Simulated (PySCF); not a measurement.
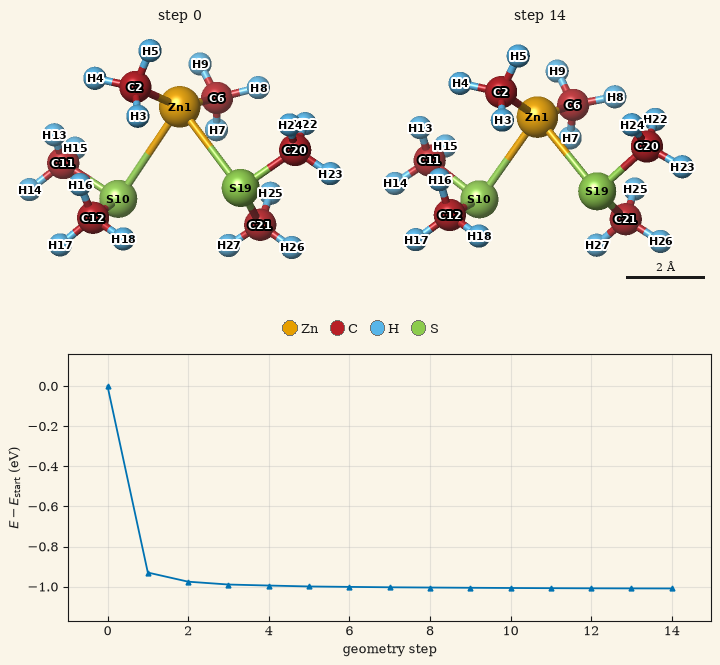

First and last geometry of a relaxation of C₆H₁₈S₂Zn, with the history of the run. Style: ball-and-stick. Shown at a tilt.

The start comes from GFN2-xTB. Its atoms were then displaced at random by about 0.03 Å.

These are results of PySCF 2.14.0, density-fitted response routines, PBE0-D3(BJ)/def2-SVP geometry optimisation, gas phase, not measurements. 

### What do the curves and the structures tell?

It converged. H24 moves most after the best rigid fit: 0.46 Å. By element the largest moves are H 0.46 Å, C 0.28 Å, Zn 0.27 Å, S 0.25 Å. Some distances before and after: Zn1–S10 2.986 → 2.689 Å, Zn1–S19 2.919 → 2.692 Å, C11–H13 1.014 → 1.100 Å, Zn1–C2 2.067 → 1.988 Å. Bond angles that change, for instance: H22–C20–H23 100.6° → 110.2°, C2–Zn1–C6 158.2° → 151.8°, S19–C21–H25 104.7° → 110.4°. After 14 geometry steps the energy has fallen by 1.009 eV. The run took 6.2 min on 2 threads of Intel(R) Xeon(R) Platinum 8375C CPU @ 2.90GHz, with other jobs on the host.
